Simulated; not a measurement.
H$_{6}$N$_{2}$Si···H$_{2}$···H$_{2}$O

The calculation's input:

```
crystal:
  periodic: [false, false, false]
  atoms:
    - {symbol: Si, position_ang: [0.645589, 1.282342, -0.457493]}
    - {symbol: H, position_ang: [-2.959929, -0.250462, 1.863456]}
    - {symbol: H, position_ang: [1.344346, 2.335360, -1.247980]}
    - {symbol: H, position_ang: [-0.338703, 1.949685, 0.440909]}
    - {symbol: N, position_ang: [1.872423, 0.340026, 0.253947]}
    - {symbol: H, position_ang: [-0.413827, -1.267663, -0.042481]}
    - {symbol: N, position_ang: [-0.347523, 0.186638, -1.376634]}
    - {symbol: H, position_ang: [-2.342331, -0.642632, 1.704028]}
    - {symbol: O, position_ang: [-0.261306, -1.779476, 0.774986]}
    - {symbol: H, position_ang: [2.754490, 0.743557, 0.518646]}
    - {symbol: H, position_ang: [1.611758, -0.456812, 0.819388]}
    - {symbol: H, position_ang: [-1.289610, 0.490363, -1.578890]}
    - {symbol: H, position_ang: [0.064446, -0.227936, -2.201199]}
    - {symbol: H, position_ang: [-0.339721, -2.702891, 0.529315]}
basis:
  gaussian: {orbitals: def2-TZVPP}
hamiltonian: {xc: pbe0, dispersion: d4}
output: {orbitals: {seedname: orbitals}}
```

Run with:

```sh
dft run in.yaml --threads 8 --pin off --events-out ev --progress --plain --max-ram 19148MiB
```

The product side of a reaction path; geometry: PBE0-D4/def2-TZVP.

Method: RKS PBE0-D4/def2-TZVPP.

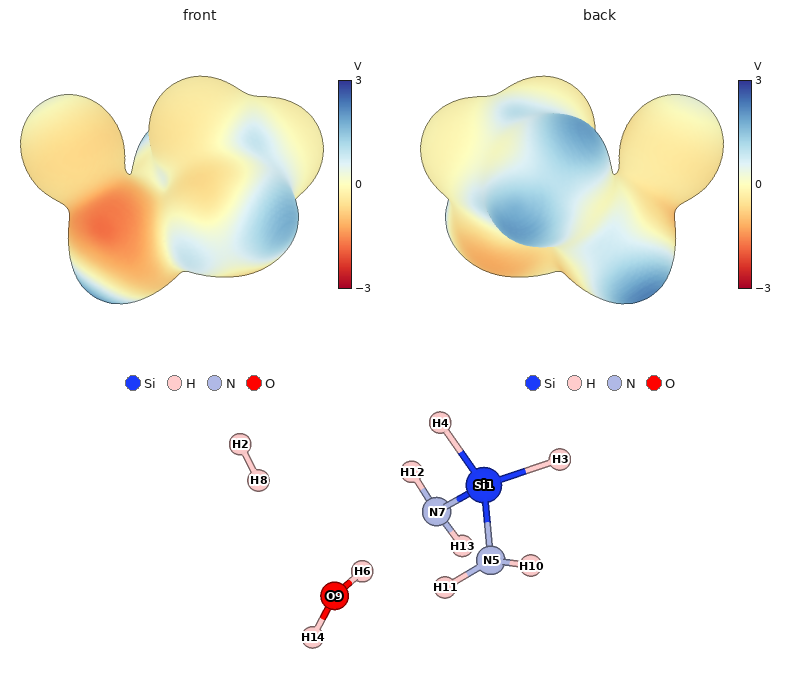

Figure 1. The molecular electrostatic potential painted on the density surface at 0.002 e/bohr³, seen from the front and from behind; red is negative and blue positive. The bare structure is drawn below in the same view.

Question: Describe the electrostatic potential map.

Answer: The most negative region (about −1.7 V, or −39 kcal/mol for a unit charge) lies over O9, the most positive (about +2.1 V, or +48 kcal/mol for a unit charge) over H14. O9 is a likely acceptor of a hydrogen bond.

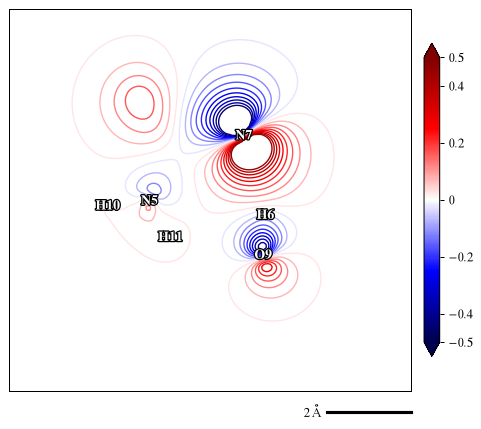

Figure 2. The HOMO−1 on the plane of atoms H10, N5 and H11 (values in Å⁻³ᐟ²; the overall sign is arbitrary).

Question: Describe this orbital and give its energy.

Answer: By Hirshfeld shares it lies mainly on N7 (about 55 %), Si1 (about 10 %), H3 (about 10 %) and O9 (about 5 %). Its energy is −7.94 eV.

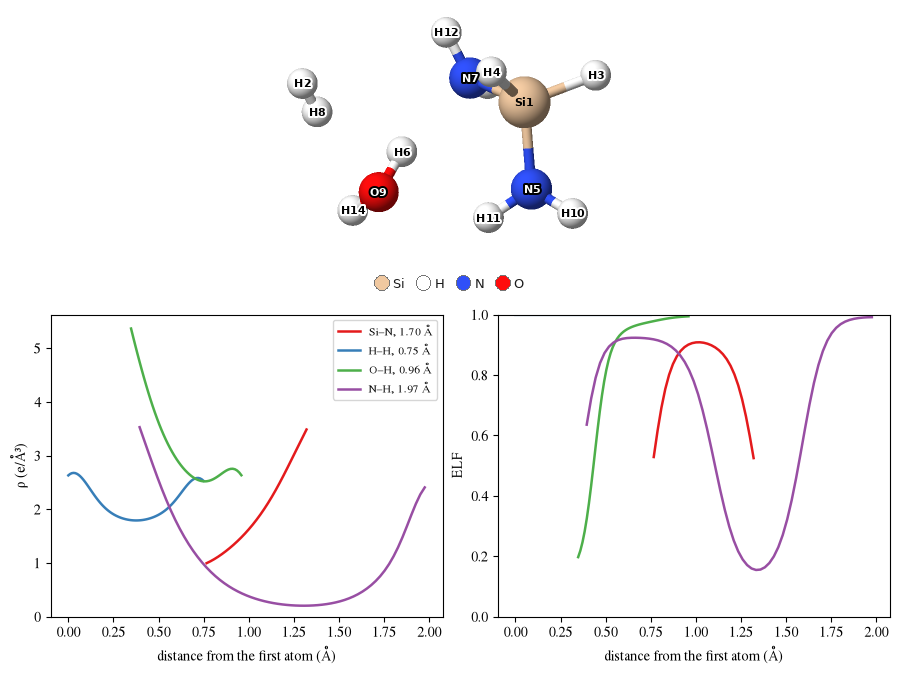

Figure 3. Total electron density and electron localisation function along straight lines between neighbouring atoms. The curves leave out the atomic cores. The structure is drawn too.

Question: What can be read from the curves?

Answer: Si–N (1.70 Å): ρ is about 1.2 e/Å³ halfway; the ELF peaks at about 0.90 between the atoms, as expected for a polar covalent bond.
H–H (0.75 Å): the density is about 1.8 e/Å³ at the midpoint; the ELF is about 1 at the midpoint.
O–H (0.96 Å): ρ at the midpoint is about 3.8 e/Å³; the ELF climbs to about 1 towards the hydrogen, as it does in any bond to H: an ordinary covalent bond to hydrogen.
N7···H6 (1.97 Å): the density falls to about 0.2 e/Å³ on the way; the ELF dips to about 0.15 between them (a closed-shell contact with the geometry of a hydrogen bond).

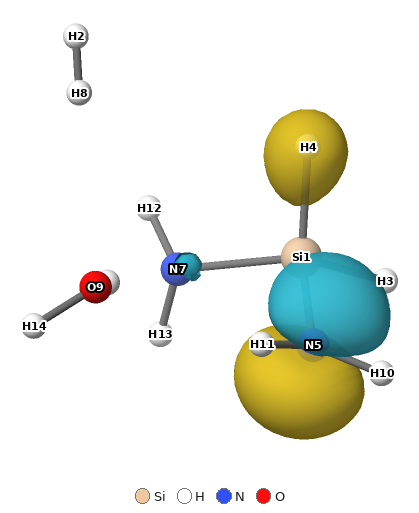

Figure 4. The HOMO at ±0.2 Å⁻³ᐟ² (yellow and cyan are the two phases), seen at an oblique angle.

Question: What is the character of this orbital?

Answer: By Hirshfeld shares it lies mainly on N5 (about 60 %), Si1 (about 15 %) and H4 (about 10 %). Its energy is −7.31 eV.

Timing: the PBE0-D4/def2-TZVPP run behind this (14 atoms in its input) needed 1.6 s on 8 threads of Arm Neoverse V1. The host was shared with other jobs. The program was a development build.
